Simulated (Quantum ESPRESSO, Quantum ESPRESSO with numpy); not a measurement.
# Carriers in ZnSe, part 5 of 5

How do electrons and holes move in ZnSe? Find the band edges, their curvature and the transport coefficients against doping.

Quantum ESPRESSO 7.5; DFT PBEsol, scalar-relativistic, plane waves, GBRV ultrasoft pseudopotentials.

So far, gap on the ground-state mesh (eV): step 2 (a first look on a coarse mesh) 1.16; step 3 (relaxation) 1.24. The relaxed cell has a = 5.628 Å (conventional setting).

## Step 7: Effective masses

The curvature is taken from levels at small steps around each extremum, in 13 directions and at two step lengths.

bands.in reads:

```
&control
  verbosity = 'high'
   calculation = 'bands'
   prefix = 'x'
   outdir = './tmp'
   pseudo_dir = './pseudo'
/
&system
  nbnd = 21
   ibrav = 0
   nat = 2
   ntyp = 2
   ecutwfc = 45.0
   ecutrho = 270.0
   occupations = 'fixed'
/
&electrons
  diago_full_acc = .true.
  diago_thr_init = 1.0d-9
   conv_thr = 1.0d-12
   mixing_beta = 0.7
   electron_maxstep = 100
/
ATOMIC_SPECIES
 Se     78.9710  Se.upf
 Zn     65.3800  Zn.upf
CELL_PARAMETERS angstrom
     0.000000000    2.814095218    2.814095218
     2.814095218    0.000000000    2.814095218
     2.814095218    2.814095218    0.000000000
ATOMIC_POSITIONS crystal
 Se     0.000000000   0.000000000   0.000000000
 Zn     0.250000000   0.250000000   0.250000000
K_POINTS crystal
 106
   0.000000000  0.000000000  0.000000000 1
   0.000000000  0.003583017  0.003583017 1
   0.003583017  0.000000000  0.003583017 1
   0.003583017  0.003583017  0.000000000 1
   0.002533576  0.002533576  0.005067152 1
  -0.002533576  0.002533576  0.000000000 1
   0.002533576  0.005067152  0.002533576 1
  -0.002533576  0.000000000  0.002533576 1
      [... 98 more points cut here ...]
```

Launch:

```sh
$ OMP_NUM_THREADS=1 mpirun -n 4 pw.x -nk 4 -in bands.in > bands.out
```

The program printed:

```text
[banner, memory and clock lines left out]
Program PWSCF v.7.5

     Atomic positions and unit cell read from directory:
     ./tmp/x.save/

     Message from routine setup:
     using ibrav=0 with symmetry is DISCOURAGED, use correct ibrav instead

     G-vector sticks info

     bravais-lattice index     =            0
     lattice parameter (alat)  =       7.5206  a.u.
     unit-cell volume          =     300.7758 (a.u.)^3
     number of atoms/cell      =            2
     number of atomic types    =            2
     number of electrons       =        26.00
     number of Kohn-Sham states=           21
     kinetic-energy cutoff     =      45.0000  Ry
     charge density cutoff     =     270.0000  Ry
     Exchange-correlation= SLA  PW   PSX  PSC
                           (   1   4  10   8   0   0   0)

     celldm(1)=   7.520603  celldm(2)=   0.000000  celldm(3)=   0.000000
     celldm(4)=   0.000000  celldm(5)=   0.000000  celldm(6)=   0.000000

     crystal axes: (cart. coord. in units of alat)
               a(1) = (   0.000000   0.707107   0.707107 )
               a(2) = (   0.707107   0.000000   0.707107 )
               a(3) = (   0.707107   0.707107   0.000000 )

     reciprocal axes: (cart. coord. in units 2 pi/alat)
               b(1) = ( -0.707107  0.707107  0.707107 )
               b(2) = (  0.707107 -0.707107  0.707107 )
               b(3) = (  0.707107  0.707107 -0.707107 )

     PseudoPot. # 1 for Se read from file:
     ./pseudo/Se.upf
     Pseudo is Ultrasoft + core correction, Zval =  6.0
     Using radial grid of  877 points,  6 beta functions with:
                l(1) =   0
                l(2) =   0
                l(3) =   1
                l(4) =   1
                l(5) =   2
                l(6) =   2
     Q(r) pseudized with  8 coefficients,  rinner =    1.300   1.300   1.300
                                                       1.300   1.300

     PseudoPot. # 2 for Zn read from file:
     ./pseudo/Zn.upf
     Pseudo is Ultrasoft, Zval = 20.0
     Using radial grid of  943 points,  6 beta functions with:
                l(1) =   0
                l(2) =   0
                l(3) =   1
                l(4) =   1
                l(5) =   2
                l(6) =   2
     Q(r) pseudized with  8 coefficients,  rinner =    1.100   1.100   1.100
                                                       1.100   1.100

     atomic species   valence    mass     pseudopotential
     Se                6.00    78.97100     Se( 1.00)
     Zn               20.00    65.38000     Zn( 1.00)

     24 Sym. Ops. (no inversion) found

   Cartesian axes

     site n.     atom                  positions (alat units)
         1        Se     tau(   1) = (   0.0000000   0.0000000   0.0000000  )
         2        Zn     tau(   2) = (   0.3535534   0.3535534   0.3535534  )

   Crystallographic axes

     site n.     atom                  positions (cryst. coord.)
         1        Se     tau(   1) = (  0.0000000  0.0000000  0.0000000  )
         2        Zn     tau(   2) = (  0.2500000  0.2500000  0.2500000  )

     number of k points=   106
                       cart. coord. in units 2pi/alat
        k(    1) = (   0.0000000   0.0000000   0.0000000), wk =   0.0188679
        k(    2) = (   0.0050672   0.0000000  -0.0000000), wk =   0.0188679
        k(    3) = (   0.0000000   0.0050672  -0.0000000), wk =   0.0188679
        k(    4) = (  -0.0000000   0.0000000   0.0050672), wk =   0.0188679
        k(    5) = (   0.0035830   0.0035830  -0.0000000), wk =   0.0188679
        k(    6) = (   0.0035830  -0.0035830  -0.0000000), wk =   0.0188679
        [...]

                       cryst. coord.
        k(    1) = (   0.0000000   0.0000000   0.0000000), wk =   0.0188679
        k(    2) = (   0.0000000   0.0035830   0.0035830), wk =   0.0188679
        k(    3) = (   0.0035830   0.0000000   0.0035830), wk =   0.0188679
        k(    4) = (   0.0035830   0.0035830   0.0000000), wk =   0.0188679
        k(    5) = (   0.0025336   0.0025336   0.0050672), wk =   0.0188679
        k(    6) = (  -0.0025336   0.0025336  -0.0000000), wk =   0.0188679
        [...]

     Dense  grid:    22419 G-vectors     FFT dimensions: (  40,  40,  40)

     Smooth grid:    12195 G-vectors     FFT dimensions: (  36,  36,  36)

     Dynamical RAM for                 wfc:       0.49 MB

     Dynamical RAM for     wfc (w. buffer):       0.49 MB

     Dynamical RAM for           str. fact:       0.68 MB

     Dynamical RAM for           local pot:       0.00 MB

     Dynamical RAM for          nlocal pot:       0.84 MB

     Dynamical RAM for                qrad:       2.64 MB

     Dynamical RAM for          rho,v,vnew:       2.49 MB

     Dynamical RAM for           G-vectors:       1.38 MB

     Dynamical RAM for          h,s,v(r/c):       0.08 MB

     Dynamical RAM for          <psi|beta>:       0.01 MB

     Dynamical RAM for                 psi:       0.98 MB

     Dynamical RAM for                hpsi:       0.98 MB

     Dynamical RAM for                spsi:       0.98 MB

     Dynamical RAM for      wfcinit/wfcrot:       0.99 MB

     Dynamical RAM for           addusdens:      16.25 MB

     The potential is recalculated from file :
     ./tmp/x.save/charge-density

     Starting wfcs are   17 randomized atomic wfcs +    4 random wfcs

     Band Structure Calculation
     Davidson diagonalization with overlap

     Computing kpt #:     1  of    27 on this pool

     Computing kpt #:     2  of    27 on this pool

     Computing kpt #:     3  of    27 on this pool

     Computing kpt #:     4  of    27 on this pool

     Computing kpt #:     5  of    27 on this pool

     Computing kpt #:     6  of    27 on this pool

     Computing kpt #:     7  of    27 on this pool

     Computing kpt #:     8  of    27 on this pool

     Computing kpt #:     9  of    27 on this pool

     Computing kpt #:    10  of    27 on this pool

     Computing kpt #:    11  of    27 on this pool

     Computing kpt #:    12  of    27 on this pool

     Computing kpt #:    13  of    27 on this pool

     Computing kpt #:    14  of    27 on this pool

     Computing kpt #:    15  of    27 on this pool

     Computing kpt #:    16  of    27 on this pool

[...]
Computing kpt #:    20  of    27 on this pool

     Computing kpt #:    21  of    27 on this pool
     c_bands:  1 eigenvalues not converged

     Computing kpt #:    22  of    27 on this pool

     Computing kpt #:    23  of    27 on this pool

     Computing kpt #:    24  of    27 on this pool

     Computing kpt #:    25  of    27 on this pool

     Computing kpt #:    26  of    27 on this pool

     Computing kpt #:    27  of    27 on this pool

     ethr =  1.00E-09,  avg # of iterations = 58.4

     End of band structure calculation

          k = 0.0000 0.0000 0.0000 (  1471 PWs)   bands (ev):

  -118.4569 -72.7846 -72.7846 -72.7846  -6.9238  -0.1305  -0.1305  -0.1305
     0.2615   0.2615   6.5075   6.5075   6.5075   7.7518  12.2372  12.2372
    12.2372  16.3203  18.0074  18.0074  19.4523

          k = 0.0051 0.0000-0.0000 (  1471 PWs)   bands (ev):

  -118.4569 -72.7846 -72.7846 -72.7846  -6.9237  -0.1305  -0.1305  -0.1305
     0.2615   0.2615   6.5049   6.5070   6.5070   7.7545  12.2363  12.2378
    12.2378  16.3216  18.0029  18.0076  19.4528

          k = 0.0000 0.0051-0.0000 (  1471 PWs)   bands (ev):

  -118.4569 -72.7846 -72.7846 -72.7846  -6.9237  -0.1305  -0.1305  -0.1305
     0.2615   0.2615   6.5049   6.5070   6.5070   7.7545  12.2363  12.2378
    12.2378  16.3216  18.0029  18.0076  19.4528

          k =-0.0000 0.0000 0.0051 (  1471 PWs)   bands (ev):

  -118.4569 -72.7846 -72.7846 -72.7846  -6.9237  -0.1305  -0.1305  -0.1305
     0.2615   0.2615   6.5049   6.5070   6.5070   7.7545  12.2363  12.2378
    12.2378  16.3216  18.0029  18.0076  19.4528

     [... levels at further points cut ...]
          k = 0.0110-0.0110-0.0110 (  1471 PWs)   bands (ev):

  -118.4569 -72.7846 -72.7846 -72.7846  -6.9221  -0.1305  -0.1302  -0.1302
     0.2614   0.2614   6.4664   6.5047   6.5047   7.7882  12.2333  12.2418
    12.2418  16.3384  17.9780  17.9780  19.4327

     XML data file, pseudopotentials, collected wavefunctions
```

Elapsed: 16 s, on 4 MPI ranks of Arm Neoverse V1, shared host; peak memory 0.08 GiB.

This step gave:

```
gap                             : 1.244 eV
least direct gap at the extrema : 1.244 eV
```

Principal masses from central differences at 0.008 and 0.03 1/Å; none where several bands meet, where no mass tensor could be fitted or where the gap at the point is too small for a parabola; 0.04 and 0.08 1/Å away from Γ, extrapolated to zero step, since the plane-wave count jumps with k. Band extrema:

| band | point | k1 | k2 | k3 | valleys in the zone | degeneracy | E - E_VBM (eV) | direct gap there (eV) | m1 (m_e) | m2 (m_e) | m3 (m_e) | DOS mass of one valley (m_e) | conductivity mass (m_e) | non-parabolicity (1/eV) |
| --- | --- | --- | --- | --- | --- | --- | --- | --- | --- | --- | --- | --- | --- | --- |
| conduction | Γ | 0 | 0 | 0 | 1 | 1 | 1.244 | 1.244 | 0.0914 | 0.0914 | 0.0914 | 0.0914 | 0.0914 | 0.83 |
| valence | Γ | 0 | 0 | 0 | 1 | 3 | 0 | 1.244 | - | - | - | - | - | - |

Cartesian directions of the cell. Directional masses, by row:

| band | point | branch from the edge | offset from the edge (eV) | m along 100 (m_e) | m along 010 (m_e) | m along 001 (m_e) | m along 110 (m_e) | m along 101 (m_e) | m along 011 (m_e) | m along 111 (m_e) |
| --- | --- | --- | --- | --- | --- | --- | --- | --- | --- | --- |
| conduction | Γ | 1 | 0 | 0.0914 | 0.0914 | 0.0914 | 0.0914 | 0.0914 | 0.0914 | 0.0914 |
| valence | Γ | 1 | 0 | 0.573 | 0.573 | 0.573 | 3.16 | 3.16 | 3.16 | 1.26 |
| valence | Γ | 2 | 0 | 0.573 | 0.573 | 0.573 | 0.573 | 0.573 | 0.573 | 1.26 |
| valence | Γ | 3 | 0 | 0.096 | 0.096 | 0.096 | 0.0845 | 0.0845 | 0.0845 | 0.0812 |

The band alignment (eV, zero at the valence-band maximum):

|  | energy (eV) |
| --- | --- |
| conduction Γ | 1.24 |
| valence Γ | 0.00 |
| valence Γ | 0.00 |
| valence Γ | 0.00 |

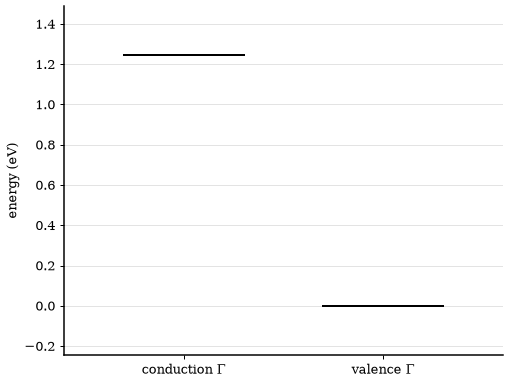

Band alignment.

The refined gap is 1.244 eV, within a few meV of the value on the ground-state mesh. The valence top is threefold here, which spin–orbit coupling would split.

## Step 8: Boltzmann transport at constant relaxation time

The bands are interpolated by star functions and summed on a fine mesh. With rigid bands and one relaxation time τ, the Seebeck coefficient is free of τ and the conductivities scale with it.

This step: DFT PBEsol, scalar-relativistic, plane waves, GBRV ultrasoft pseudopotentials (Quantum ESPRESSO with numpy post-processing).

Numbers from this step:

* hole density-of-states mass at 300 K: 1.76 m_e, all valleys
* electron density-of-states mass at 300 K: 0.098 m_e, all valleys; rough where light
* gap used: 1.244 eV

Rigid bands, constant relaxation time; rows that the mesh does not resolve are left out; x, y and z agree. Transport, by row, the first 40 of 41 rows:

| T (K) | doping (cm^-3, + holes) | mu - E_VBM (eV) | S x (uV/K) | sigma/tau x (1/(Ω m s)) | kappa_e/tau x (W/(m K s)) | S² sigma/tau x (W/(m K² s)) | R_H, B along z (cm³/C) | Lorenz number (1e-8 V²/K²) | conductivity mass (m_e) | minority/majority carriers | mean S with tau ~ 1/DOS (uV/K) |
| --- | --- | --- | --- | --- | --- | --- | --- | --- | --- | --- | --- |
| 300 | -1.00e21 | 2.576 | -32.3 | 7.32e19 | 5.57e14 | 7.64e10 | -0.00499 | 2.53 | 0.385 | 3.10e-45 | 11.6 |
| 300 | -3.00e20 | 2.158 | -12.3 | 3.02e19 | 2.20e14 | 4.58e9 | -0.0197 | 2.43 | 0.28 | 1.10e-37 | 2.9 |
| 300 | -1.00e20 | 1.802 | -19.6 | 1.44e19 | 1.06e14 | 5.55e9 | -0.062 | 2.44 | 0.195 | 3.10e-31 | -0.3 |
| 300 | -3.00e19 | 1.542 | -35 | 5.91e18 | 4.22e13 | 7.25e9 | -0.208 | 2.38 | 0.143 | 2.50e-26 | -15.6 |
| 300 | 1.00e17 | 0.1648 | 784.9 | 4.44e15 | 2.46e10 | 2.74e9 | 72.3 | 1.84 | 0.635 | 5.60e-18 | 728.3 |
| 300 | 1.00e18 | 0.1051 | 586.6 | 4.44e16 | 2.46e11 | 1.53e10 | 7.22 | 1.84 | 0.634 | 5.60e-20 | 530.2 |
| 300 | 3.00e18 | 0.0764 | 492.2 | 1.33e17 | 7.38e11 | 3.23e10 | 2.4 | 1.84 | 0.634 | 6.10e-21 | 436.2 |
| 300 | 1.00e19 | 0.0443 | 389.2 | 4.46e17 | 2.46e12 | 6.76e10 | 0.716 | 1.84 | 0.632 | 5.30e-22 | 334.8 |
| 300 | 3.00e19 | 0.0132 | 296.5 | 1.35e18 | 7.42e12 | 1.19e11 | 0.235 | 1.84 | 0.627 | 5.30e-23 | 246.5 |
| 300 | 1.00e20 | -0.0269 | 198.1 | 4.58e18 | 2.54e13 | 1.80e11 | 0.0671 | 1.84 | 0.615 | 3.40e-24 | 160.1 |
| 300 | 3.00e20 | -0.0794 | 115 | 1.39e19 | 8.32e13 | 1.84e11 | 0.021 | 1.99 | 0.606 | 1.50e-25 | 88.7 |
| 300 | 1.00e21 | -0.1869 | 54.4 | 4.37e19 | 3.05e14 | 1.29e11 | 0.00588 | 2.32 | 0.644 | 6.90e-28 | 32.5 |
| 600 | -3.00e20 | 2.151 | -25.1 | 3.00e19 | 4.40e14 | 1.88e10 | -0.0198 | 2.45 | 0.282 | 5.20e-19 | 5.2 |
| 600 | -1.00e20 | 1.794 | -38.2 | 1.43e19 | 2.04e14 | 2.09e10 | -0.0623 | 2.38 | 0.197 | 1.50e-15 | -2.7 |
| 600 | -3.00e19 | 1.531 | -69.7 | 5.74e18 | 7.71e13 | 2.79e10 | -0.21 | 2.24 | 0.147 | 8.40e-13 | -24.4 |
| 600 | -1.00e19 | 1.381 | -121.8 | 2.23e18 | 2.75e13 | 3.30e10 | -0.63 | 2.06 | 0.127 | 4.50e-11 | -64.1 |
| 600 | -3.00e18 | 1.278 | -203.7 | 7.21e17 | 8.24e12 | 2.99e10 | -2.1 | 1.91 | 0.117 | 1.10e-9 | -146.9 |
| 600 | -1.00e18 | 1.207 | -291 | 2.46e17 | 2.72e12 | 2.08e10 | -6.3 | 1.84 | 0.114 | 1.30e-8 | -234.6 |
| 600 | -1.00e17 | 1.082 | -485.8 | 2.49e16 | 2.71e11 | 5.88e9 | -63 | 1.81 | 0.113 | 1.50e-6 | -429.6 |
| 600 | 1.00e17 | 0.3876 | 866.4 | 4.51e15 | 4.75e10 | 3.38e9 | 64.1 | 1.76 | 0.625 | 1.50e-6 | 819.8 |
| 600 | 1.00e18 | 0.2685 | 668 | 4.51e16 | 4.74e11 | 2.01e10 | 6.41 | 1.75 | 0.625 | 1.50e-8 | 623.2 |
| 600 | 3.00e18 | 0.2115 | 573.4 | 1.35e17 | 1.42e12 | 4.45e10 | 2.13 | 1.75 | 0.625 | 1.70e-9 | 528.7 |
| 600 | 1.00e19 | 0.1486 | 469.8 | 4.51e17 | 4.75e12 | 9.95e10 | 0.639 | 1.76 | 0.625 | 1.50e-10 | 425.4 |
| 600 | 3.00e19 | 0.0899 | 375.7 | 1.35e18 | 1.43e13 | 1.91e11 | 0.212 | 1.77 | 0.625 | 1.60e-11 | 332.1 |
| 600 | 1.00e20 | 0.0213 | 273.8 | 4.51e18 | 4.87e13 | 3.38e11 | 0.0628 | 1.8 | 0.625 | 1.30e-12 | 232.5 |
| 600 | 3.00e20 | -0.0536 | 184.9 | 1.35e19 | 1.53e14 | 4.60e11 | 0.0204 | 1.89 | 0.628 | 9.80e-14 | 147 |
| 600 | 1.00e21 | -0.1753 | 103.4 | 4.31e19 | 5.49e14 | 4.61e11 | 0.00575 | 2.13 | 0.654 | 2.80e-15 | 69.8 |
| 900 | -1.00e20 | 1.78 | -57.8 | 1.40e19 | 2.93e14 | 4.67e10 | -0.063 | 2.33 | 0.201 | 3.70e-10 | -8 |
| 900 | -3.00e19 | 1.512 | -102 | 5.50e18 | 1.05e14 | 5.72e10 | -0.212 | 2.13 | 0.154 | 3.90e-8 | -41.8 |
| 900 | -1.00e19 | 1.351 | -166.9 | 2.09e18 | 3.68e13 | 5.81e10 | -0.638 | 1.96 | 0.135 | 9.40e-7 | -99.8 |
| 900 | -3.00e18 | 1.225 | -256.9 | 6.64e17 | 1.11e13 | 4.38e10 | -2.13 | 1.86 | 0.127 | 1.60e-5 | -190.3 |
| 900 | -1.00e18 | 1.13 | -347.2 | 2.26e17 | 3.73e12 | 2.72e10 | -6.38 | 1.84 | 0.125 | 1.60e-4 | -281 |
| 900 | -1.00e17 | 0.9481 | -536.4 | 2.32e16 | 5.96e11 | 6.68e9 | -62.3 | 2.85 | 0.123 | 0.017 | -476.1 |
| 900 | 1.00e17 | 0.63 | 771.6 | 4.86e15 | 1.13e12 | 2.89e9 | 26.7 | 25.7 | 0.59 | 0.017 | -616.6 |
| 900 | 1.00e18 | 0.4526 | 716.8 | 4.40e16 | 8.24e11 | 2.26e10 | 6.01 | 2.08 | 0.64 | 1.70e-4 | 563.5 |
| 900 | 3.00e18 | 0.3673 | 623.6 | 1.32e17 | 2.16e12 | 5.13e10 | 2.02 | 1.82 | 0.641 | 1.90e-5 | 565 |
| 900 | 1.00e19 | 0.2734 | 520.1 | 4.40e17 | 7.10e12 | 1.19e11 | 0.605 | 1.79 | 0.641 | 1.70e-6 | 472.9 |
| 900 | 3.00e19 | 0.1867 | 425.8 | 1.32e18 | 2.13e13 | 2.39e11 | 0.201 | 1.8 | 0.641 | 1.90e-7 | 379.8 |
| 900 | 1.00e20 | 0.0881 | 323.4 | 4.38e18 | 7.18e13 | 4.59e11 | 0.0599 | 1.82 | 0.643 | 1.60e-8 | 278.1 |
| 900 | 3.00e20 | -0.0118 | 232.7 | 1.30e19 | 2.20e14 | 7.06e11 | 0.0196 | 1.88 | 0.648 | 1.40e-9 | 188.8 |

Mean of the diagonal. Seebeck coefficient against p-type doping:

| p-type doping (cm^-3) | 300 K (μV/K) | 600 K (μV/K) | 900 K (μV/K) |
| --- | --- | --- | --- |
| 1.0e17 | 785 | 866 | 772 |
| 1.0e18 | 587 | 668 | 717 |
| 3.0e18 | 492 | 573 | 624 |
| 1.0e19 | 389 | 470 | 520 |
| 3.0e19 | 296 | 376 | 426 |
| 1.0e20 | 198 | 274 | 323 |
| 3.0e20 | 115 | 185 | 233 |
| 1.0e21 | 54.4 | 103 | 143 |

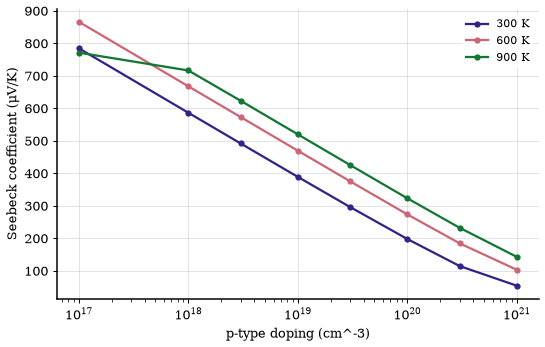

Seebeck coefficient against p-type doping.

Density of states against energy, zero at the valence-band maximum; read off at these points:

| energy (eV) | density of states (states/eV/cell) |
| --- | --- |
| -1.500 | 1.61 |
| -1.250 | 1.67 |
| -1.000 | 1.65 |
| -0.920 | 1.80 |
| -0.750 | 1.04 |
| -0.500 | 0.684 |
| -0.250 | 0.429 |
| 0.000 | 0.022 |
| 0.250 | 0 |
| 0.500 | 0 |
| 0.750 | 0 |
| 1.000 | 0 |
| 1.250 | 5.0e-4 |
| 1.500 | 0.005 |
| 1.750 | 0.0140 |
| 2.000 | 0.025 |
| 2.250 | 0.044 |
| 2.500 | 0.093 |

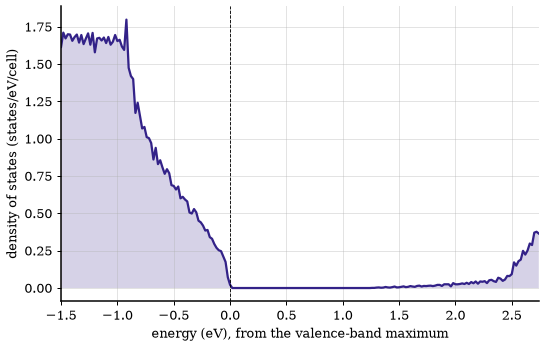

Density of states against energy.

Settings: bands on 18×18×18 points, 1247 star functions (5 a point), sums on 108×108×108; no shift of the gap.

The thermal density-of-states mass of electrons, 0.098 mₑ, agrees with 0.091 mₑ from the curvature and the valley count.

## Step 9: What came out

```
gap                                                      : 1.244 eV, direct
valence-band maximum                                     : Γ
conduction-band minimum                                  : Γ
electron masses (mₑ)                                     : 0.0914, 0.0914, 0.0914
hole masses along [100], from the top branch down (mₑ)   : 0.573, 0.573, 0.096
hole masses along [111], from the top branch down (mₑ)   : 1.26, 1.26, 0.0812
Seebeck coefficient at 300 K, p-type 1e19 cm⁻³ (x, y, z) : 389, 389, 389 µV/K
```

In words: ZnSe has a direct gap of 1.24 eV at this level, from Γ to Γ, with conductivity masses of 0.091 mₑ (from the curvature) for electrons and 0.63 mₑ (thermal average) for holes. The conduction valley is nearly isotropic. The valence top is 3-fold degenerate, so holes have several branches whose masses depend on direction. Spin–orbit coupling, left out here, would split a branch off, which lowers the hole density of states and the p-type Seebeck coefficient. At 1e20 cm⁻³ and 300 K the power factor over τ is larger for holes, by a factor of 32; equal relaxation times are assumed, which favours heavy bands. In a two-band k·p picture mₑ/m* = 1 + E_P/E_g, which gives a Kane energy of 12 eV: the mass scales with the gap, so a level that opens the gap makes the electrons heavier. Between 1e17 and 1e18 cm⁻³ the Seebeck coefficient of holes falls by 198 µV/K, the (k/e) ln 10 = 198 µV/K a decade of a non-degenerate gas. Semilocal functionals usually give gaps that are too small, and light masses that are too light along with them. Spin–orbit coupling is left out, which can shift and split bands of the heavier elements.

[Launcher and loader lines and one remark on files are left out of these logs.]

[Logs are printed without paths, hosts, clocks, repeated set-up lines and the standing remarks that a program may print on its own settings, such as how far it seeks lower states.]

[Hosts, paths, dates, database ids (printed as entryN), source tags and the programs' standing remarks are cut or masked in the printed files.]
